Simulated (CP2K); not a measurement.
# TiCl4 (titanium tetrachloride): GFN1-xTB

What is the energy change on altering one bond length of TiCl4 (titanium tetrachloride) at GFN1-xTB? The job is set up through an ASE script.

Program for the calculation: CP2K 2026.2.

## (1) The system as given

TiCl4 has 5 atoms, charge 0, and is taken as a singlet. SMILES: `[Cl][Ti]([Cl])([Cl])[Cl]`. Geometry: a GFN2-xTB relaxation, a rough one for these elements and not checked as a minimum.

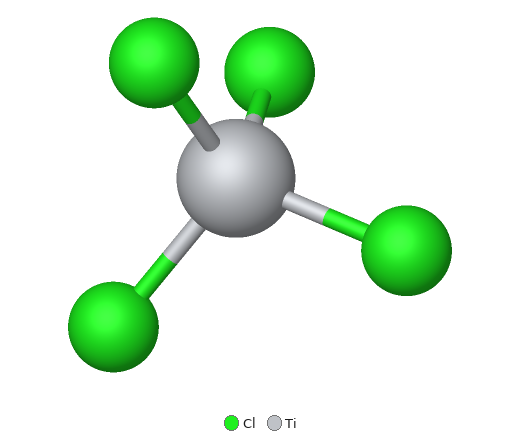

The structure, seen from a chosen angle (chlorine green, titanium light grey).

## (2) Energy and gradient at GFN1-xTB

Contents of calc.py:

```python
import numpy as np
from ase import Atoms
from ase.calculators.cp2k import CP2K

atoms = Atoms(['Cl', 'Ti', 'Cl', 'Cl', 'Cl'],
              positions=[(-1.000410, -0.067700, 1.858110),
                         (-0.000240, 0.000380, 0.000030),
                         (1.709240, -1.236930, 0.075630),
                         (-1.294850, -0.681690, -1.521700),
                         (0.586260, 1.985940, -0.412070)])
atoms.set_cell([11.0, 11.2, 11.4])
atoms.center()
template = """
&FORCE_EVAL
    METHOD Quickstep
    &DFT
        ! Quickstep
        &QS
            METHOD XTB
            EPS_DEFAULT 1.0E-10
            &XTB
                GFN_TYPE 1
                CHECK_ATOMIC_CHARGES F
            &END XTB
        &END QS
        &POISSON
            PERIODIC NONE
            POISSON_SOLVER ANALYTIC
        &END POISSON
        &SCF
            SCF_GUESS ATOMIC
            EPS_SCF 1.0E-06
            MAX_SCF 50
            &OT
                MINIMIZER DIIS
                PRECONDITIONER FULL_SINGLE_INVERSE
            &END OT
            &OUTER_SCF
                EPS_SCF 1.0E-06
                MAX_SCF 8
            &END OUTER_SCF
        &END SCF
        &PRINT
            &MOMENTS
                PERIODIC F
                REFERENCE COM
                MAX_MOMENT 1
            &END MOMENTS
            &MO_CUBES
                NLUMO 3
                NHOMO -1
                WRITE_CUBE F
            &END MO_CUBES
            &HIRSHFELD OFF
            &END HIRSHFELD
        &END PRINT
    &END DFT
    &SUBSYS
    &END SUBSYS
&END FORCE_EVAL
"""
cp2k = CP2K(command="cp2k.psmp -s", label="gas", inp=template, basis_set=None, basis_set_file=None, potential_file=None, pseudo_potential=None, xc=None, cutoff=None, max_scf=None, charge=None, uks=False,
            force_eval_method=None, print_level="LOW", poisson_solver=None, stress_tensor=False)
atoms.calc = cp2k
print("E / eV:", round(atoms.get_potential_energy(), 6))
forces = atoms.get_forces()
print(np.array2string(forces, precision=5, suppress_small=True))
print("largest force / (eV/A): %.4f" % np.linalg.norm(forces, axis=1).max())
```

The run is started by

```
$ OMP_NUM_THREADS=1 python calc.py
```

What it wrote:

```text
E / eV: -502.472833
[[-0.17298 -0.01126  0.321  ]
 [ 0.00497 -0.00741  0.00225]
 [ 0.29126 -0.21056  0.01305]
 [-0.22542 -0.11815 -0.26448]
 [ 0.10217  0.34737 -0.07181]]
largest force / (eV/A): 0.3691
```

gas.out:

```text
CP2K| version string:                                       CP2K version 2026.2
 CP2K| Input file name                                                   gas.inp

[... 16 lines left out ...]
 *** WARNING in qs_kind_types.F:2330 :: Information provided in the input ***
[... 71 lines left out ...]
  Repulsive potential energy:                                   0.05382046186319
[... 5 lines left out ...]
  Total energy:                                               -18.32480377383943
[... 25 lines left out ...]
  Core Hamiltonian energy:                                    -18.56742014635819
[... 3 lines left out ...]
  Dispersion energy:                                           -0.00340496466130
[... 7 lines left out ...]
 TB_DIPOLE| Dipole type                                             non-periodic
[... 3 lines left out ...]
 TB_DIPOLE| Derivative [a.u.]       0.00000000       0.00000000       0.00000000
[... 35 lines left out ...]
 -------------------------------------------------------------------------------
```

It took 1.9 s on 1 thread of Arm Neoverse N1, shared host; peak memory 0.15 GiB.

## (3) The distorted shape at the same level

Contents of job.py:

```python
import numpy as np
from ase import Atoms
from ase.calculators.cp2k import CP2K

atoms = Atoms(['Cl', 'Ti', 'Cl', 'Cl', 'Cl'],
              positions=[(-0.870980, 0.000491, 2.010247),
                         (0.129190, 0.068571, 0.152167),
                         (1.838670, -1.168739, 0.227767),
                         (-1.294850, -0.681690, -1.521700),
                         (0.715690, 2.054131, -0.259933)])
atoms.set_cell([11.1, 11.2, 11.5])
atoms.center()
inp = """
&FORCE_EVAL
 METHOD QUICKSTEP
 &DFT
  # Quickstep
  &QS
   METHOD XTB
   EPS_DEFAULT 1.0E-10
   &XTB
    GFN_TYPE 1
    CHECK_ATOMIC_CHARGES F
   &END XTB
  &END QS
  # isolated system
  &POISSON
   PERIODIC NONE
   POISSON_SOLVER ANALYTIC
  &END POISSON
  # self-consistent field
  &SCF
   SCF_GUESS ATOMIC
   EPS_SCF 1.0E-06
   MAX_SCF 50
   &OT
    MINIMIZER DIIS
    PRECONDITIONER FULL_SINGLE_INVERSE
   &END OT
   &OUTER_SCF
    EPS_SCF 1.0E-06
    MAX_SCF 8
   &END OUTER_SCF
  &END SCF
  # extra output
  &PRINT
   &MOMENTS
    PERIODIC F
    REFERENCE COM
    MAX_MOMENT 1
   &END MOMENTS
   &MO_CUBES
    NLUMO 3
    NHOMO -1
    WRITE_CUBE F
   &END MO_CUBES
   &HIRSHFELD OFF
   &END HIRSHFELD
  &END PRINT
 &END DFT
 # atoms, cell and kinds
 &SUBSYS
 &END SUBSYS
&END FORCE_EVAL
"""
calculator = CP2K(command="cp2k.psmp -s", label="calc", inp=inp, basis_set=None, basis_set_file=None, potential_file=None, pseudo_potential=None, xc=None, cutoff=None, max_scf=None, charge=None, uks=False,
            force_eval_method=None, print_level="LOW", poisson_solver=None, stress_tensor=False)
atoms.calc = calculator
e = atoms.get_potential_energy()
f = atoms.get_forces()
print(f"energy = {e:.6f} eV")
print("forces (eV/angstrom):")
for s, v in zip(atoms.get_chemical_symbols(), f):
    print(f"{s:2s} {v[0]:10.5f} {v[1]:10.5f} {v[2]:10.5f}")
```

The run is started by

```
$ OMP_NUM_THREADS=1 python job.py
```

What it wrote:

```text
energy = -502.302648 eV
forces (eV/angstrom):
Cl   -0.17532   -0.02372    0.24408
Ti   -1.07582   -0.57681   -1.26812
Cl    0.22255   -0.19440   -0.02035
Cl    0.96756    0.51022    1.13765
Cl    0.06103    0.28471   -0.09325
```

calc.out:

```text
CP2K| version string:                                       CP2K version 2026.2
 CP2K| Input file name                                                  calc.inp

[... 19 lines left out ...]
 *** WARNING in qs_kind_types.F:2330 :: Information provided in the input ***
[... 67 lines left out ...]
  Core Hamiltonian energy:                                    -18.55192543585359
[... 2 lines left out ...]
  DFTB3 3rd order energy:                                       0.00789766994170
[... 5 lines left out ...]
  outer SCF iter =    1 RMS gradient =   0.94E-06 energy =        -18.4592834788
[... 3 lines left out ...]
 TB_DIPOLE| Ref. Point [Bohr]      10.17298625       9.85071573      10.63807996
[... 2 lines left out ...]
 TB_DIPOLE| Derivative [a.u.]       0.00000000       0.00000000       0.00000000
[... 35 lines left out ...]
 -------------------------------------------------------------------------------
```

Run time: 1.6 s. Hardware: 1 thread of Arm Neoverse N1, shared host; peak memory 0.15 GiB.

## (4) Results

Level: GFN1-xTB.

```
                                                           quantity         value
                                          first shape: total energy  -18.46554 Eh
             first shape: dipole moment (from atomic charges alone)        0.00 D
                                           first shape: HOMO energy     -13.66 eV
                                     first shape: dispersion energy  -8.94 kJ/mol
                                      distorted shape: total energy  -18.45928 Eh
         distorted shape: dipole moment (from atomic charges alone)        1.04 D
                                       distorted shape: HOMO energy     -13.47 eV
                                 distorted shape: dispersion energy  -8.85 kJ/mol
energy change with the Ti2–Cl4 bond stretched from 2.111 to 2.322 Å      0.170 eV
```

With the Ti2–Cl4 bond stretched from 2.111 to 2.322 Å the energy rises by 0.17 eV (16.4 kJ/mol). The first shape isn't relaxed at this level, so the change isn't measured from a minimum.
